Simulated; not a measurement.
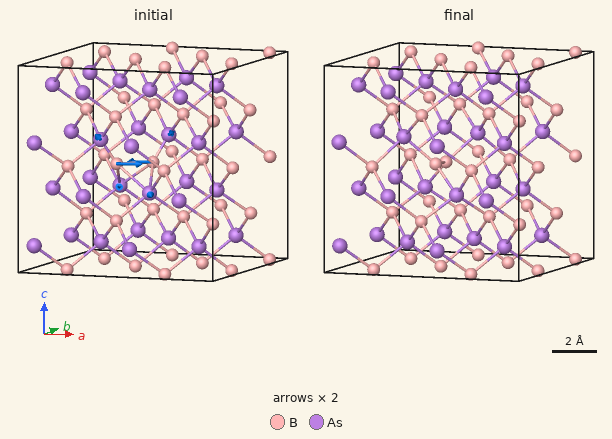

The structure of a defect cell of composition B$_{33}$As$_{32}$ (cell charge +2) before (left) and after (right) a relaxation, at one scale. The blue arrows give the displacements, 2 times their true length.

A ball-and-stick model of the cell of the calculation (origin shifted), seen slightly off an axis.

Computed with an electronic-structure code, DFT, PBEsol, PAW, plane waves. Set-up: plane-wave cutoff 420 eV; k-point mesh 1 × 1 × 1; mesh shifted by (0.25, 0.25, 0.25); collinear spin; atoms relaxed in a fixed cell; force threshold 0.03 eV/Å; at most 80 steps.

### Summarise the run.

The atom that moves furthest is a B atom (0.70 Å roughly along [−3 1 0]). Largest moves by element: B 0.70 Å, As 0.29 Å. The cell doesn't change. Some distances before and after: As–B 2.291 → 2.901 Å, As–B 2.256 → 2.830 Å, As–B 1.401 → 1.941 Å, As–B 1.462 → 1.970 Å. Among the angles between lasting bonds that change: B–B–As 67.2° → 114.4°, B–B–As 66.4° → 109.6°, B–As–B 120.6° → 96.9°. Over 8 geometry steps the energy falls by 12.839 eV per cell of the calculation. The largest force component goes from 27 to 0.022 eV/Å.

Limits of the set-up: the cell is charged, on a uniform background, and energies carry no finite-size correction.

Timing: the PBEsol relaxation behind this (65 atoms in its input) took 16 s of wall time on one NVIDIA GB300 GPU, with 8 threads of Arm Neoverse V2. The command was `dft run in.yaml --threads 8 --pin off --max-ram 118750MiB --runs-dir r --events-out ev --progress --plain --backend cuda --devices 0,`. The host was shared, so the time is rough. The program was a development build.
